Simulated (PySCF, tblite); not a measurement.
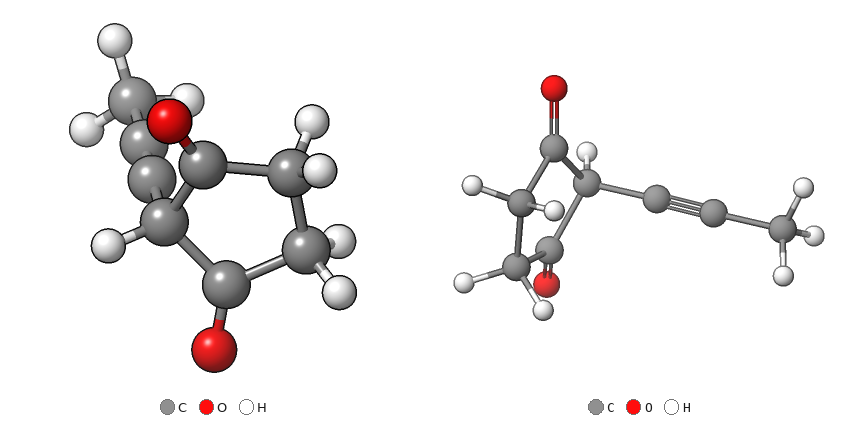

The same structure drawn twice, from different directions.

The computed structure is the end point of a GFN2-xTB optimisation. A GFN2-xTB frequency run at this geometry shows a minimum.

Question: Give the formula.

Answer: C₈H₈O₂, 18 atoms: 8 carbon, 8 hydrogen and 2 oxygen.

Question: Give a SMILES string for it.

Answer: CC#CC1C(=O)CCC1=O

Question: Count the bonded pairs by element.

Answer: 8 C–C, 8 C–H, 2 C–O.

Question: Name functional groups in it.

Answer: Among them: ketone, alkyne.

The parts below concern this one geometry. Atoms keep their numbers from picture to picture.

### Shape

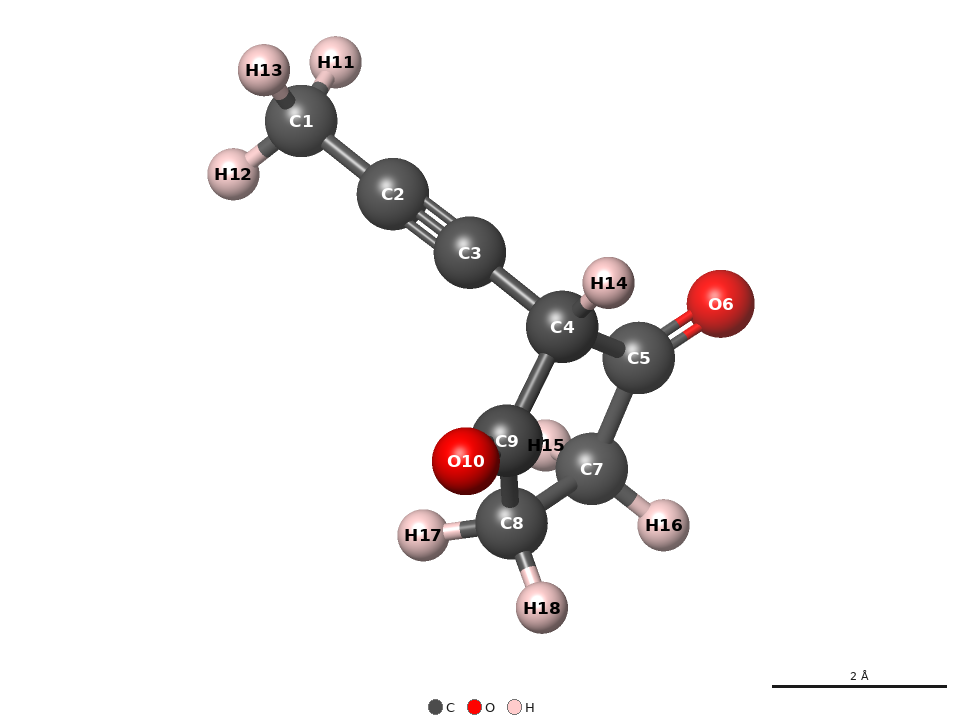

Numbered structure. A GFN2-xTB frequency run at this geometry shows a minimum.

Question: What is the geometry at C2?

Answer: C2 has 2 neighbours (C1 at 1.44, C3 at 1.20 Å); the arrangement is linear.

Question: How are the neighbours of atom 1 arranged?

Answer: C1 has 4 neighbours (C2 at 1.44, H11 at 1.09, H12 at 1.09, H13 at 1.09 Å); the arrangement is tetrahedral.

Question: What is the geometry at C5?

Answer: C5 has 3 neighbours (C4 at 1.52, O6 at 1.20, C7 at 1.52 Å); the arrangement is trigonal planar.

Question: Describe the coordination of atom 8.

Answer: C8 has 4 neighbours (C7 at 1.53, C9 at 1.52, H17 at 1.09, H18 at 1.09 Å); the arrangement is tetrahedral.

Question: What is the dihedral angle C3–C4–C5–O6?

Answer: 89° in size, that is about perpendicular.

### Dipole moment

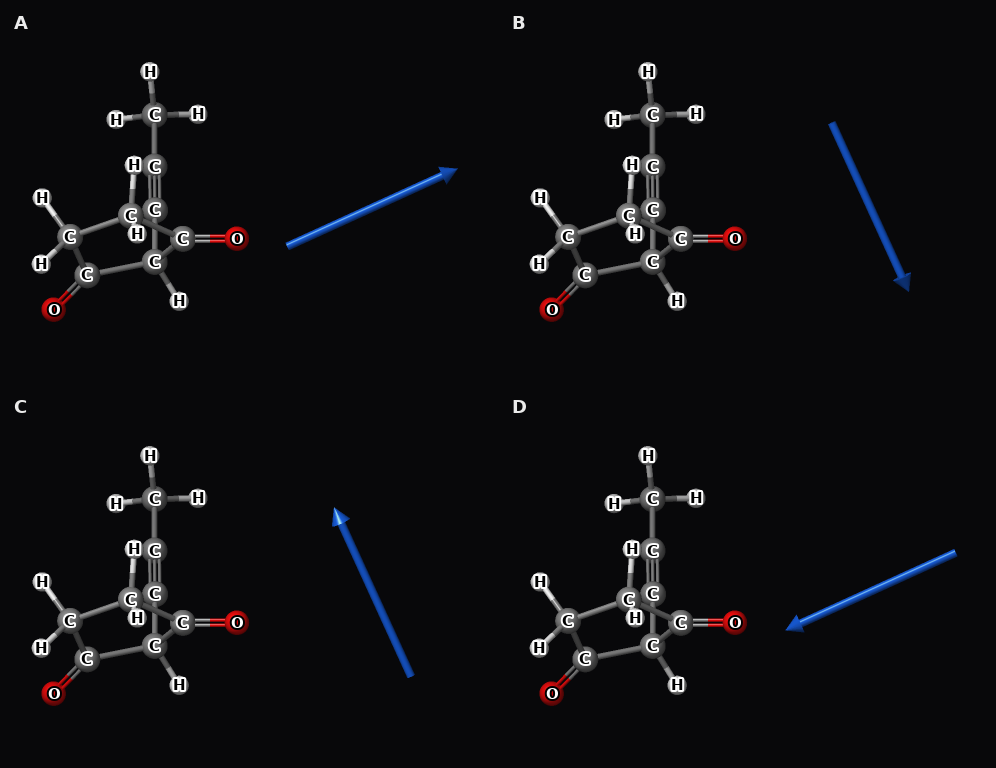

The same molecule four times, each with an arrow. A GFN2-xTB frequency run at this geometry shows a minimum. Properties computed with PBE0/pcSseg-1, gas phase (PySCF 2.14.0).

Question: Which arrow points along the dipole moment, from the negative to the positive end?

Answer: C. The dipole moment is 2.93 D.

### NMR shielding

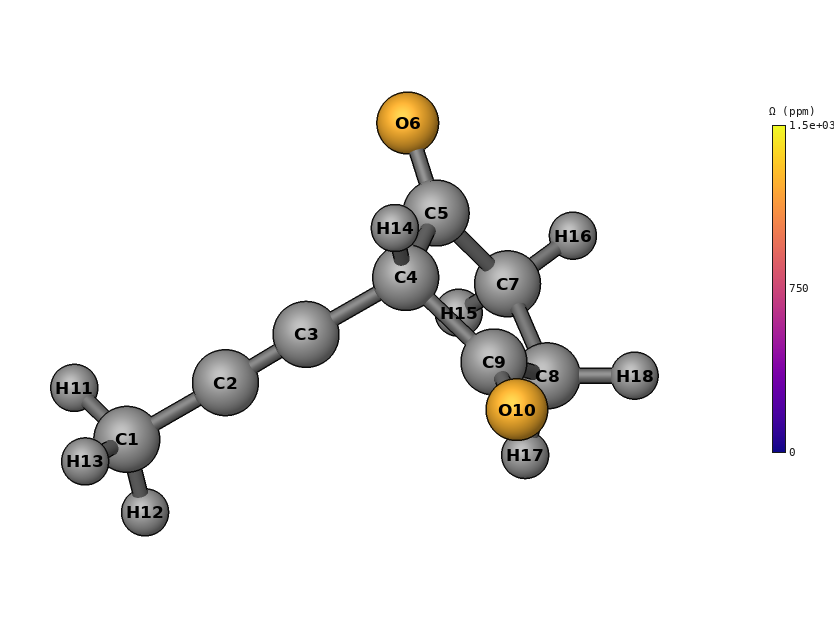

The O atoms are coloured by the span of their shielding tensor. A GFN2-xTB frequency run at this geometry shows a minimum. Properties computed with GIAO PBE0/pcSseg-1 NMR shielding, non-relativistic, gas phase (PySCF 2.14.0). Principal shieldings σ11 ≤ σ22 ≤ σ33, span Ω = σ33 − σ11, skew κ = 3(σiso − σ22)/Ω.

Give the shielding tensors of the O atoms.

| atom | σ11 | σ22 | σ33 | σiso | Ω | κ |
| --- | --- | --- | --- | --- | --- | --- |
| O6 | −909.6 | −413.9 | 338.1 | −328.5 | 1247.8 | 0.21 |
| O10 | −909.1 | −416.1 | 340.7 | −328.1 | 1249.8 | 0.21 |

Shieldings and span in ppm.

### Quadrupole coupling

A GFN2-xTB frequency run at this geometry shows a minimum. Electric field gradients from the ground-state density, PBE0/pcSseg-1 (PySCF 2.14.0), non-relativistic apart from any core potentials.

Give the largest field-gradient component, the quadrupole coupling constant and the asymmetry for 17O at O6 (Q = −25.6 mb), 17O at O10 (Q = −25.6 mb), 2H at H11 (Q = 2.86 mb), 2H at H12 (Q = 2.86 mb), 2H at H13 (Q = 2.86 mb), 2H at H14 (Q = 2.86 mb).

```json
{"atom": "O6", "V_zz (a.u.)": "−1.925", "e²qQ/h (MHz)": "11.58", "η": "0.50"}
{"atom": "O10", "V_zz (a.u.)": "−1.920", "e²qQ/h (MHz)": "11.55", "η": "0.50"}
{"atom": "H11", "V_zz (a.u.)": "0.308", "e²qQ/h (MHz)": "0.207", "η": "0.02"}
{"atom": "H12", "V_zz (a.u.)": "0.309", "e²qQ/h (MHz)": "0.207", "η": "0.03"}
{"atom": "H13", "V_zz (a.u.)": "0.308", "e²qQ/h (MHz)": "0.207", "η": "0.02"}
{"atom": "H14", "V_zz (a.u.)": "0.300", "e²qQ/h (MHz)": "0.201", "η": "0.02"}
```

Wall times with 18 atoms in the input: PBE0/pcSseg-1 NMR shielding in PySCF, 68 s, on one thread of Intel Xeon at 2.7 GHz. The hosts were shared with other jobs.
